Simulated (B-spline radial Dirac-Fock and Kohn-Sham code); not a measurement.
The ion Ac³⁺. Level of theory: a Dirac–Hartree–Slater potential; 1 + βP₂(cos θ) + (δ + γ cos²θ) sin θ cos φ with E1 and E1–E2 terms; calculated with a B-spline radial code.

What should this plot look like? Angular distribution of photoelectrons from N4 (4d3/2) in the plane of the polarisation E (up) and the photon direction k (right), relative to an isotropic one.

At 915 eV, β = −0.174, γ = −0.058 and δ = 0.194. At 1.02 keV, β = 0.098, γ = 0.087 and δ = 0.155. At 13.5 keV, β = 1.281, γ = 1.718 and δ = 0.166. At 13.5 keV the emission 45° forward of E is 3.4 times that 45° backward, and the lobe peaks 20° from E towards k.

Here it is:

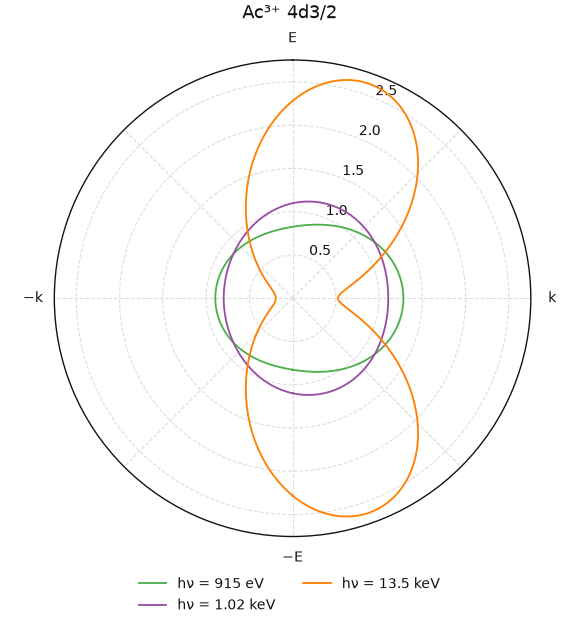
